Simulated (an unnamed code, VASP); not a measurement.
## InSe in two plane-wave programs

Aim: how closely do two programs agree when they are given the same cell, functional and k mesh?

Method: plane waves, with VASP 6.6.1 beside it; band structure at PBE and single point at PBE, in the unnamed code.

## Step 1: Starting point

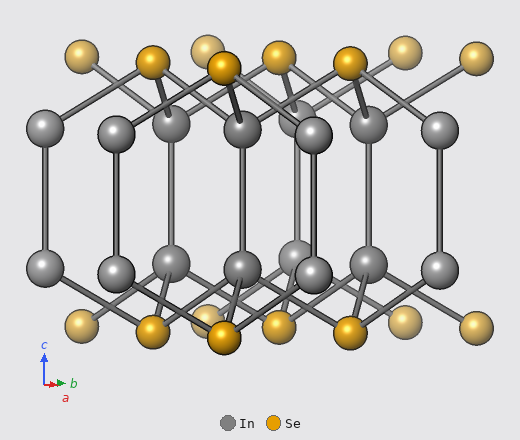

The starting structure, seen from the side, with the c axis up (indium grey, selenium orange). 2×2×1 cells are drawn. Some periodic images of atoms are drawn too.

The cell holds 4 atoms: 2 In and 2 Se. Cell: a = 4.030 Å, b = 4.030 Å, c = 13.000 Å, α = 90.0°, β = 90.0°, γ = 120.0°. Vacuum lies along c.

## Step 2: VASP: band structure, PBE

The same path points are solved in both programs, so levels can be compared one by one.

Lines of VASP's logs that name or quote its potential files are left out.

File INCAR:

```
SYSTEM = InSe
PREC = Accurate
ENCUT = 300
EDIFF = 1E-08
NELM = 100
ISMEAR = 0
SIGMA = 0.01
LREAL = .FALSE.
ALGO = Normal
GGA = PE
NBANDS = 25
LORBIT = 11
LWAVE = .TRUE.
LCHARG = .FALSE.
KPAR = 8
```

File POSCAR:

```
InSe
1.0
    4.0301060000      0.0000000000      0.0000000000
   -2.0150530000      3.4901741759      0.0000000000
    0.0000000000      0.0000000000     13.0000000000
In Se
2 2
Direct
    0.3333333333      0.6666666667      0.6085140065
    0.3333333333      0.6666666667      0.3914859935
    0.6666666667      0.3333333333      0.7090964989
    0.6666666667      0.3333333333      0.2909035011
```

File KPOINTS:

```
Automatic mesh
0
Gamma
9 9 1
0 0 0
```

File KPOINTS_OPT:

```
Line mode
12
Line-mode
Reciprocal
  0.00000000   0.00000000   0.00000000 GAMMA
  0.50000000   0.00000000   0.00000000 M

  0.50000000   0.00000000   0.00000000 M
  0.33333333   0.33333333   0.00000000 K

  0.33333333   0.33333333   0.00000000 K
  0.00000000   0.00000000   0.00000000 GAMMA

  0.00000000   0.00000000   0.00000000 GAMMA
  0.00000000   0.00000000   0.50000000 A

  0.00000000   0.00000000   0.50000000 A
  0.50000000   0.00000000   0.50000000 L

  0.50000000   0.00000000   0.50000000 L
  0.33333333   0.33333333   0.50000000 H

  0.33333333   0.33333333   0.50000000 H
  0.00000000   0.00000000   0.50000000 A

  0.50000000   0.00000000   0.50000000 L
  0.50000000   0.00000000   0.00000000 M

  0.33333333   0.33333333   0.00000000 K
  0.33333333   0.33333333   0.50000000 H
```

Potentials, in the order of the species: In_d_GW and Se_GW (PBE family, release 64).

Run with:

```console
mpirun -np 8 vasp_std
```

Numbers of over 12 decimals in the logs are rounded to 6 here.

The log of the run:

```text
[banner, memory and clock lines left out]
running    8 mpi-ranks, on    1 nodes
 distrk:  each k-point on    1 cores,    8 groups
 distr:  one band on    1 cores,    1 groups

 POSCAR found type information on POSCAR InSe
 POSCAR found :  2 types and       4 ions
|                                                                             |
|           W    W    AA    RRRRR   N    N  II  N    N   GGGG   !!!           |
|           W    W   A  A   R    R  NN   N  II  NN   N  G    G  !!!           |
|           W    W  A    A  R    R  N N  N  II  N N  N  G       !!!           |
|           W WW W  AAAAAA  RRRRR   N  N N  II  N  N N  G  GGG   !            |
|           WW  WW  A    A  R   R   N   NN  II  N   NN  G    G                |
|           W    W  A    A  R    R  N    N  II  N    N   GGGG   !!!           |
|                                                                             |
|     For optimal performance we recommend to set                             |
|       NCORE = 2 up to number-of-cores-per-socket                            |
|     NCORE specifies how many cores store one orbital (NPAR=cpu/NCORE).      |
|     This setting can greatly improve the performance of VASP for DFT.       |
|     The default, NCORE=1 might be grossly inefficient on modern             |
|     multi-core architectures or massively parallel machines. Do your        |
|     Unfortunately you need to use the default for GW and RPA                |
|     calculations (for HF NCORE is supported but not extensively tested      |
|     yet).                                                                   |
|                                                                             |

 LDA part: xc-table for (Slater+PW92), standard interpolation
 POSCAR, INCAR and KPOINTS ok, starting setup
 FFT: planning ... GRIDC
 FFT: planning ... GRID_SOFT
 FFT: planning ... GRID
 WAVECAR not read
 entering main loop
       N       E                     dE             d eps       ncg     rms          rms(c)
DAV:   1     0.427278881035E+03    0.42728E+03   -0.11084E+04   670   0.176E+03
DAV:   2     0.813642876807E+02   -0.34591E+03   -0.33307E+03   739   0.512E+02
DAV:   3    -0.235014626895E+01   -0.83714E+02   -0.82501E+02   981   0.422E+02
DAV:   4    -0.143555057636E+02   -0.12005E+02   -0.11970E+02  1160   0.131E+02
DAV:   5    -0.146008391776E+02   -0.24533E+00   -0.24505E+00  1032   0.177E+01    0.579E+00
DAV:   6    -0.141376305753E+02    0.46321E+00   -0.10225E+00  1104   0.333E+01    0.315E+00
DAV:   7    -0.141243002662E+02    0.13330E-01   -0.49351E-01  1104   0.734E+00    0.132E+00
DAV:   8    -0.141221688026E+02    0.21315E-02   -0.57824E-02  1064   0.607E+00    0.257E-01
DAV:   9    -0.141218400820E+02    0.32872E-03   -0.91429E-03  1008   0.251E+00    0.881E-02
DAV:  10    -0.141219397541E+02   -0.99672E-04   -0.14910E-03  1096   0.582E-01    0.338E-02
DAV:  11    -0.141219398306E+02   -0.76466E-07   -0.18783E-04  1120   0.133E-01    0.264E-02
DAV:  12    -0.141219144967E+02    0.25334E-04   -0.10567E-04  1048   0.134E-01    0.702E-03
DAV:  13    -0.141219081399E+02    0.63568E-05   -0.25805E-05   960   0.371E-02    0.730E-03
DAV:  14    -0.141219098270E+02   -0.16872E-05   -0.66980E-06  1048   0.250E-02    0.227E-03
DAV:  15    -0.141219103749E+02   -0.54791E-06   -0.98349E-07   976   0.121E-02    0.137E-03
DAV:  16    -0.141219107122E+02   -0.33722E-06   -0.23077E-07   736   0.444E-03    0.510E-04
DAV:  17    -0.141219107264E+02   -0.14193E-07   -0.58536E-08   800   0.510E-03    0.182E-04
DAV:  18    -0.141219107381E+02   -0.11699E-07   -0.83296E-09   584   0.170E-03    0.143E-04
DAV:  19    -0.141219107228E+02    0.15256E-07   -0.39426E-09   544   0.146E-03    0.103E-04
DAV:  20    -0.141219107250E+02   -0.21637E-08   -0.28381E-09   504   0.174E-03
   1 F= -.14121911E+02 E0= -.14121911E+02  d E =-.332114E-27
 Start KPOINTS_OPT (optional k-point list driver)
k-point batch [1-12\108]
       N       E                     dE             ncg
DAV:   1     0.814857480592E+03   -0.41639E+04      676
DAV:   2    -0.333095558417E+04   -0.41458E+04      779
DAV:   3    -0.436269022512E+04   -0.10317E+04     1020
DAV:   4    -0.449957442104E+04   -0.13688E+03     1136
DAV:   5    -0.450287994226E+04   -0.33055E+01     1024
DAV:   6    -0.450305865447E+04   -0.17871E+00     1088
DAV:   7    -0.450306689822E+04   -0.82438E-02     1056
DAV:   8    -0.450306746133E+04   -0.56311E-03     1128
DAV:   9    -0.450306747879E+04   -0.17457E-04     1040
DAV:  10    -0.450306748023E+04   -0.14359E-05     1088
DAV:  11    -0.450306748026E+04   -0.34399E-07      728
DAV:  12    -0.450306748026E+04   -0.41382E-08      608
[...]
k-point batch [97-108\108]
       N       E                     dE             ncg
DAV:   1     0.653359281599E+03   -0.10697E+05      645
DAV:   2    -0.351449355672E+04   -0.41679E+04      699
DAV:   3    -0.449635130365E+04   -0.98186E+03     1013
DAV:   4    -0.459739382080E+04   -0.10104E+03     1104
DAV:   5    -0.460053546728E+04   -0.31416E+01     1032
DAV:   6    -0.460071262574E+04   -0.17716E+00     1128
DAV:   7    -0.460071873770E+04   -0.61120E-02     1048
DAV:   8    -0.460071897296E+04   -0.23526E-03     1088
DAV:   9    -0.460071898148E+04   -0.85127E-05     1024
DAV:  10    -0.460071898185E+04   -0.37558E-06     1112
DAV:  11    -0.460071898186E+04   -0.11783E-07      656
DAV:  12    -0.460071898187E+04   -0.83946E-09      624
 writing wavefunctions
```

Parts of OUTCAR (step 2):

```text
ion  position               nearest neighbor table
   1  0.333  0.667  0.609-   3 2.67   3 2.67   3 2.67   2 2.82
   2  0.333  0.667  0.391-   4 2.67   4 2.67   4 2.67   1 2.82
   3  0.667  0.333  0.709-   1 2.67   1 2.67   1 2.67
   4  0.667  0.333  0.291-   2 2.67   2 2.67   2 2.67

  LATTYP: Found a hexagonal cell.
 ALAT       =     4.0301060000
 C/A-ratio  =     3.2257216063

 Subroutine GETGRP returns: Found 12 space group operations
 (whereof 12 operations were pure point group operations)

The static configuration has the point symmetry D_3h.

 Found     12 irreducible k-points:

   k-points           NKPTS =     12   k-points in BZ     NKDIM =     12   number of bands    NBANDS=     25

   dimension x,y,z NGX =    24 NGY =   24 NGZ =   80
   dimension x,y,z NGXF=    48 NGYF=   48 NGZF=  160

   ENCUT  =  300.0 eV  22.05 Ry    4.70 a.u.   5.69  5.69 18.36*2*pi/ulx,y,z

   NELECT =      38.0000    total number of electrons

 k-points in reciprocal lattice and weights: Automatic mesh
   0.00000000  0.00000000  0.00000000       0.012
   0.11111111 -0.00000000  0.00000000       0.074
   0.22222222  0.00000000  0.00000000       0.074
   0.33333333  0.00000000  0.00000000       0.074
   0.44444444  0.00000000  0.00000000       0.074
   0.11111111  0.11111111  0.00000000       0.074
   0.22222222  0.11111111  0.00000000       0.148
   0.33333333  0.11111111  0.00000000       0.148
   0.44444444  0.11111111  0.00000000       0.074
   0.22222222  0.22222222  0.00000000       0.074
   0.33333333  0.22222222  0.00000000       0.148
   0.33333333  0.33333333  0.00000000       0.025

 average (electrostatic) potential at core
       1 -78.4650       2 -78.4650       3 -58.0061       4 -58.0061

 E-fermi :  -0.6039

 k-point     1 :       0.0000    0.0000    0.0000
  band No.  band energies     occupation
    ...
     15      -1.0766      2.00000
     16      -1.0766      2.00000
     17      -1.0076      2.00000
     18      -1.0076      2.00000
     19      -0.7508      2.00000
     20       0.9569      0.00000
     21       2.1732      0.00000
     22       4.4452      0.00000
     23       4.4452      0.00000
     24       4.6868      0.00000
    ...

 k-point     2 :       0.1111   -0.0000    0.0000
  band No.  band energies     occupation
    ...
     15      -1.7321      2.00000
     16      -1.6215      2.00000
     17      -1.2230      2.00000
     18      -1.1377      2.00000
     19      -0.6881      2.00000
     20       1.5093      0.00000
     21       2.7635      0.00000
     22       3.8018      0.00000
     23       4.5524      0.00000
     24       4.8700      0.00000
    ...

 k-point     3 :       0.2222    0.0000    0.0000
  band No.  band energies     occupation
    ...
     15      -2.7205      2.00000
     16      -2.2863      2.00000
     17      -1.5553      2.00000
     18      -1.4363      2.00000
     19      -0.7083      2.00000
     20       2.0323      0.00000
     21       2.4718      0.00000
     22       4.0676      0.00000
     23       4.3387      0.00000
     24       4.6900      0.00000
    ...

  Total        0.5909416      0.5909416     -0.2325735      0.0000000     -0.0000000     -0.0000000
  in kB        5.1778349      5.1778349     -2.0378106      0.0000000     -0.0000000     -0.0000000
  external PRESSURE =       2.7726197 kB  Pullay stress =       0.0000000 kB

  energy-cutoff  :      300.00
  volume of cell :      182.86
      direct lattice vectors                 reciprocal lattice vectors
     4.030106000  0.000000000  0.000000000     0.248132431  0.143259326  0.000000000
    -2.015053000  3.490174176  0.000000000     0.000000000  0.286518652  0.000000000
     0.000000000  0.000000000 13.000000000     0.000000000  0.000000000  0.076923077

 POSITION                                       TOTAL-FORCE (eV/Angst)
 -----------------------------------------------------------------------------------
     -0.00000      2.32678      7.91068         0.000000     -0.000000      0.013155
     -0.00000      2.32678      5.08932         0.000000     -0.000000     -0.013155
      2.01505      1.16339      9.21825        -0.000000     -0.000000     -0.014179
      2.01505      1.16339      3.78175        -0.000000      0.000000      0.014179
 -----------------------------------------------------------------------------------
    total drift:                               -0.000000      0.000000     -0.000000

  FREE ENERGIE OF THE ION-ELECTRON SYSTEM (eV)
  ---------------------------------------------------
  free  energy   TOTEN  =       -14.1219107250 eV

  energy  without entropy=      -14.1219107250  energy(sigma->0) =      -14.12191072

 total charge
# of ion       s       p       d       f       tot
--------------------------------------------------
    1        0.827   0.598  10.025   0.015  11.464
    2        0.827   0.598  10.025   0.015  11.464
    3        1.463   2.290   0.021   0.000   3.773
    4        1.463   2.290   0.021   0.000   3.773
--------------------------------------------------
tot          4.580   5.775  20.091   0.030  30.476

[... 3 further parts left out ...]
```

## Step 3: unnamed code: band structure, PBE

The unnamed code runs on its default PAW (the set named soft_2) files.

The same cell, functional, mesh and smearing now go to the unnamed code, which takes its cutoff from its data sets.

File input.yaml:

```yaml
crystal:
  lattice:
    - [4.030106, 0.0, 0.0]
    - [-2.015053, 3.4901741759, 0.0]
    - [0.0, 0.0, 13.0]
  atoms:
    - { symbol: In, position: [0.3333333333, 0.6666666667, 0.6085140065] }
    - { symbol: In, position: [0.3333333333, 0.6666666667, 0.3914859935] }
    - { symbol: Se, position: [0.6666666667, 0.3333333333, 0.7090964989] }
    - { symbol: Se, position: [0.6666666667, 0.3333333333, 0.2909035011] }
hamiltonian:
  xc: pbe
  pseudopotentials: { kind: paw }
kpoints:
  mp_grid: { grid: [9, 9, 1] }
  band_path:
    path:
      - [0.0, 0.0, 0.0]
      - [0.13636, 0.0, 0.0]
      - [0.31818, 0.0, 0.0]
      - [0.5, 0.0, 0.0]
      - [0.4697, 0.06061, 0.0]
      - [0.40909, 0.18182, 0.0]
      - [0.34848, 0.30303, 0.0]
      - [0.30303, 0.30303, 0.0]
      - [0.18182, 0.18182, 0.0]
      - [0.06061, 0.06061, 0.0]
      - [0.0, 0.0, 0.0]
      - [0.0, 0.0, 0.18182]
      - [0.0, 0.0, 0.36364]
      - [0.0, 0.0, 0.5]
      - [0.13636, 0.0, 0.5]
      - [0.31818, 0.0, 0.5]
      - [0.5, 0.0, 0.5]
      - [0.4697, 0.06061, 0.5]
      - [0.40909, 0.18182, 0.5]
      - [0.34848, 0.30303, 0.5]
      - [0.30303, 0.30303, 0.5]
      - [0.18182, 0.18182, 0.5]
      - [0.09091, 0.09091, 0.5]
      - [0.06061, 0.06061, 0.5]
      - [0.5, 0.0, 0.5]
      - [0.5, 0.0, 0.31818]
      - [0.5, 0.0, 0.13636]
      - [0.5, 0.0, 0.0]
      - [0.33333, 0.33333, 0.13636]
      - [0.33333, 0.33333, 0.31818]
      - [0.33333, 0.33333, 0.5]
    npoints: 1
scf:
  occupations: { method: gaussian, width: 0.01 }
  n_extra_bands: 8
output:
  forces: true
  eigenvalues: true
```

Run with:

```console
dft run input.yaml --threads 2 --pin off --max-ram 4608MiB --backend cpu --events-out ev --progress --plain --runs-dir out
```

The log of the run:

```text
scf.n_extra_bands = 8 over 29 filled bands (N_el = 58.0): the run solves 37 bands
Engine: dft, aarch64-unknown-linux-gnu
Pseudopotentials: kind: paw
Pseudopotential: In, paw, valence charge 13, recommended cutoff 420 eV (normal), In.paw
Pseudopotential: Se, paw, valence charge 16, recommended cutoff 420 eV (normal), Se.paw
Functional definition: PBE
  parameter kappa = 0.804
  parameter beta = 0.066725
  exchange = pbe_x(kappa = kappa, mu = beta*pi^2/3)
  correlation = pbe_c(beta = beta)
Crystal: 4 atoms, lattice volume = 182.855 Å³
Basis set: ecut = 420 eV, 3607 PW (Γ), exchange–correlation on 54×54×180 points (8 copies of the dense FFT grid, shifted against one another)
Bands: 37, of which v1, the nominal top of the filled ones, is band 29 counted from 1 (28 counted from 0)
Symmetry: 12 space group operations
Space group: P-6m2 (ITA 187), of the structure as read, at distance tolerance 5.7e-5 Å
k-points: 12 of 81 (time reversal used)
Non-local potential: In, projectors of the file, l = 0: 2, l = 1: 2, l = 2: 2, l = 3: 2
Non-local potential: Se, projectors of the file, l = 0: 2, l = 1: 2, l = 2: 3, l = 3: 1
PAW form: soft (Blöchl's): semilocal exchange-correlation on the pseudo side does not see the compensation charge
PAW one-centre angular grid: In, 590 points (default); XC on 64 Gauss nodes
PAW one-centre angular grid: Se, 590 points (default); XC on 64 Gauss nodes
Initial density: superposition of atomic densities (neutral atoms: chi_scale 0, normalization atom), corrected by the library's trained network
Initial wavefunctions: pseudopotential atomic-orbital guess
Functional: x = pbe(κ = 0.804, μ = 0.219515), c = pbe(β = 0.066725)
SCF iter   1: F=—  HF=-22135.935452 eV  |F-HF|=—  |Δ(HF+E_count)|=         —  Δρ=1.75e-3  dr2=1.30e-2  ethr=1.77e-3  ⟨swp⟩=6.8  Hψ=1969  notcnv=0
preconditioner: auto → Resta (q_TF=auto, 2.253 Å⁻¹)  ε∞=2.4  [insulator: Δε(μ)=1.657 eV  Ē_g=14.474 eV  σ=0.010 eV  W_gap=1.00  n_scr=38 (ndim 8)  ℏωp=16.9 eV  f_vac=0.375  D(μ)=0.00/eV (n_scr^D=0)  ε∞_Penn≈2.4  vacuum switching on, ρ_ref=1.5e-2 e/Å³]
SCF iter   2: F=—  HF=-22135.932104 eV  |F-HF|=—  |Δ(HF+E_count)|=   3.35e-3  Δρ=7.61e-4  dr2=2.47e-3  ethr=2.24e-5  ⟨swp⟩=2.8  Hψ=851  notcnv=0  defer=32
SCF iter   3: F=—  HF=-22135.931796 eV  |F-HF|=—  |Δ(HF+E_count)|=   3.08e-4  Δρ=4.17e-4  dr2=3.57e-4  ethr=4.26e-6  ⟨swp⟩=2.4  Hψ=567  notcnv=0  defer=32
SCF iter   4: F=—  HF=-22135.931857 eV  |F-HF|=—  |Δ(HF+E_count)|=   6.08e-5  Δρ=1.16e-4  dr2=3.03e-5  ethr=6.15e-7  ⟨swp⟩=2.8  Hψ=664  notcnv=0  defer=32
SCF iter   5: F=—  HF=-22135.931893 eV  |F-HF|=—  |Δ(HF+E_count)|=   3.57e-5  Δρ=2.96e-5  dr2=2.56e-6  ethr=5.22e-8  ⟨swp⟩=2.0  Hψ=611  notcnv=0  defer=32
SCF iter   6: F=—  HF=-22135.931895 eV  |F-HF|=—  |Δ(HF+E_count)|=   2.58e-6  Δρ=6.73e-6  dr2=1.21e-7  ethr=4.41e-9  ⟨swp⟩=2.0  Hψ=534  notcnv=0  defer=32
SCF iter   7: F=-22135.931895 eV  HF=-22135.931895 eV  |F-HF|=3.12e-9  |Δ(HF+E_count)|=   1.49e-7  Δρ=1.84e-6  dr2=6.70e-9  ethr=1.72e-10  ⟨swp⟩=10.4  Hψ=1914  notcnv=0
SCF 1 converged in 7 iterations: F = -22135.931895 eV  dr2 = 6.70e-9
  greatest PAW one-centre occupation: 1.000 electrons in one spin orbital (limit 2), on the Se atom at site 3 (counted from 0), in its partial waves of l = 2
NSCF: frozen V_eff on 31 k-points
SCF converged after 7 iterations
Free energy (F): -22135.931895 eV
Harris-Foulkes:  -22135.931895 eV  (|F-HF|=3.12e-9)
Internal energy: -22135.931895 eV  (E = F + TS)
E sigma→0 (E₀):  -22135.931895 eV
Fermi energy:    2.794977 eV
--- Per-component energies (eV) ---
  E_band       = -1170.721641
  E_kinetic    = 721.252830
  E_local      = -15201.764160  (includes V_loc(G=0)·N_el)
  E_nonlocal   = -457.013380
  E_hartree    = 7164.859601
  E_xc         = -637.923906
  E_vxc        = -393.391569  (∫ρ·V_xc dr)
  E_paw        = -12132.868510  (= ΣΔE_a)
  E_vpaw       = -169.517897  (= ΣTr[D̂ρ^β])
  E_aug_tail   = -0.001151  (compensation charges beyond the density's cutoff)
  E_ewald      = -1592.473220
  E_smearing   = -0.000000  (= −TS)
  E_closure    = 0.000000  (closes the sum)
  Σ components = -22135.931895   (vs F -22135.931895, Δ=0.00e0)
--- Forces (eV/Å), atoms counted from 1 ---
  atom   1  In    -0.00000000    -0.00000000     0.02315082
  atom   2  In    -0.00000000    -0.00000000    -0.02315082
  atom   3  Se     0.00000000     0.00000000    -0.02097323
  atom   4  Se     0.00000000     0.00000000     0.02097323
  max |Σ_I F_I| component: 1.39e-17 eV/Å
--- Band table (eV; the first three rows and the last of 12) ---
  k-point 0: bands = [... 25 lower, 1.5705, 1.6392, 1.6392, 1.8964, 3.6225, 4.8341, 7.1004, 7.1004, ... 4 higher]
  k-point 1: bands = [... 25 lower, 1.0274, 1.4244, 1.5093, 1.9581, 4.1722, 5.4236, 6.4553, 7.2069, ... 4 higher]
  k-point 2: bands = [... 25 lower, 0.3612, 1.0927, 1.2111, 1.9375, 4.6937, 5.1262, 6.7243, 6.9929, ... 4 higher]
  k-point 11: bands = [... 25 lower, -0.7040, 0.2952, 0.7359, 0.9429, 4.5569, 5.0143, 6.0014, 6.9957, ... 4 higher]
```

It took 13 s on 2 threads of Arm Neoverse N1, shared host; peak memory 0.43 GiB; 26 s of CPU time.

(Part 1 of 2 ends here.)

[Lines on the potential files, build, host, timing and source positions are cut from VASP's logs without a mark.]

[Logs are printed without paths, hosts, clocks, repeated set-up lines and the standing remarks that a program may print on its own settings, such as how far it seeks lower states.]

[Hosts, paths, dates, database ids (printed as entryN), source tags and the programs' standing remarks are cut or masked in the printed files.]
